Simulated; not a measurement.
# H2OSi···H2: what the fields show

```yaml
atoms:
  - { symbol: Si, position_ang: [-1.0054, 0.0806, 0.3076] }
  - { symbol: H, position_ang: [1.5960, 0.0916, 1.4517] }
  - { symbol: H, position_ang: [1.8156, 0.2777, 0.7518] }
  - { symbol: H, position_ang: [-0.2748, 0.9450, -0.7191] }
  - { symbol: O, position_ang: [-0.9325, -1.3276, -0.6102] }
  - { symbol: H, position_ang: [-1.3417, -2.0832, -0.1882] }
```

Level of theory: RKS BHLYP/cc-pVDZ.

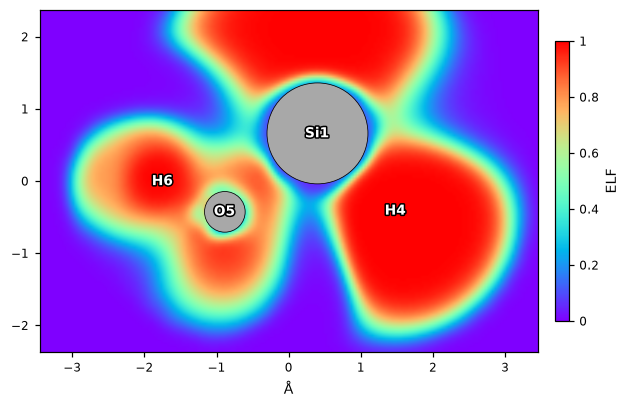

Figure 1. ELF on the plane of atoms Si1, O5 and H6. Grey discs cover the atomic cores.

> What do the fields say about this system?

The plane passes through Si, H and O nuclei. Si–O (1.68 Å): the ELF peaks at about 0.85 between the atoms: a polar covalent bond. O–H (0.96 Å): the ELF climbs to about 1 towards the hydrogen, as it does in any bond to H: an ordinary covalent bond to hydrogen. Si–H (1.53 Å): the ELF climbs to about 1 towards the hydrogen. The ELF also peaks beside O5, away from the bonds: lone-pair regions.

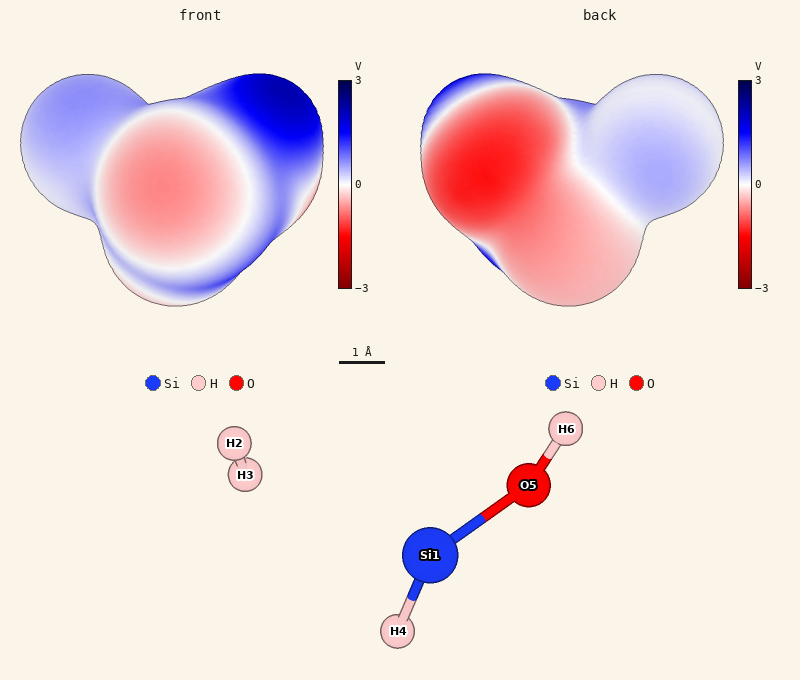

Figure 2. The molecular electrostatic potential painted on the density surface at 0.001 e/bohr³, seen from the front and from behind; red is negative and blue positive. The bare structure is drawn below in the same view.

> Which sites attract a positive test charge, and which a negative one?

A positive charge is drawn to the negative regions and a negative charge to the positive ones. The most negative region (about −1.4 V, or −32 kcal/mol for a unit charge) lies over O5, the most positive (about +2.1 V, or +48 kcal/mol for a unit charge) over H6. O5 is a likely acceptor of a hydrogen bond.

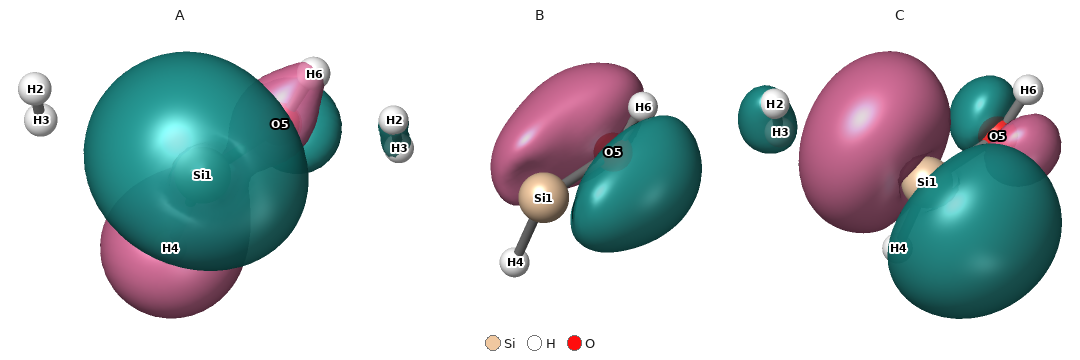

Figure 3. Three frontier orbitals at ±0.1 Å⁻³ᐟ² (teal and pink are the two phases), in no order.

> Order the three orbitals by energy and name them.

B is the HOMO−1 (−11.38 eV). It lies mainly on O5 (about 80 %); largely a lone pair of O5. A is the HOMO (−7.36 eV). By Hirshfeld shares it lies mainly on Si1 (about 70 %), H4 (about 15 %) and O5 (about 10 %). C is the LUMO (−0.71 eV). It lies mainly on Si1 (about 80 %) and O5 (about 10 %).

> What is the HOMO–LUMO gap?

6.65 eV between the orbital energies.

Run time: the BHLYP/cc-pVDZ relaxation behind this (6 atoms in its input) took 9.4 s (wall time) on one thread of Intel Xeon at 2.6 GHz (Ice Lake), with a peak memory of 0.12 GiB. Launch command: `dft run input.yaml --threads 1 --pin off --max-ram 2048MiB --backend cpu --events-out ev --progress --plain --runs-dir out`. The host was shared, so the time is rough. The program was a development build.
